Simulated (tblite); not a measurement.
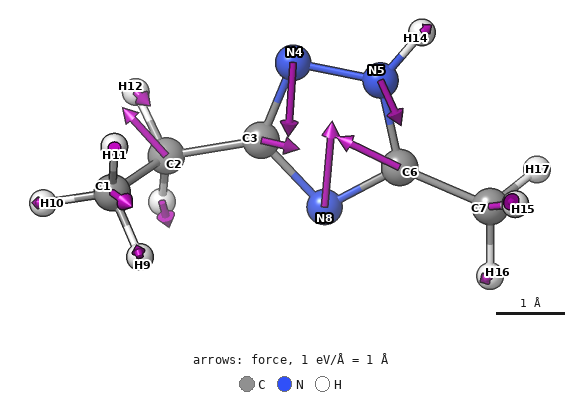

Starting geometry of C5H9N3 with the computed forces as purple arrows. The picture is a ball-and-stick view, seen face on.

The calculation used GFN2-xTB geometry optimisation, gas phase (tblite 0.8.0). 

### Is this structure relaxed? If not, where do the atoms go?

It isn't relaxed: the largest force vector, on an N atom, is 1.34 eV/Å. The final displacements have little in common with the starting forces (cosine between the two patterns 0.27). The atom that moves furthest after the best rigid fit is an H atom (0.081 Å). By element the largest moves are H 0.081 Å, C 0.041 Å, N 0.037 Å. Some distances before and after: C–N 1.374 → 1.352 Å, C–H 1.105 → 1.090 Å, C–H 1.076 → 1.091 Å, C–N 1.327 → 1.314 Å. Among the angles between lasting bonds that change: C–C–H 111.1° → 108.9°, H–C–H 107.3° → 109.5°. The energy falls by 0.064 eV in 47 geometry steps. Cost: 0.26 s on 1 thread of Arm Neoverse V1, on a shared host.
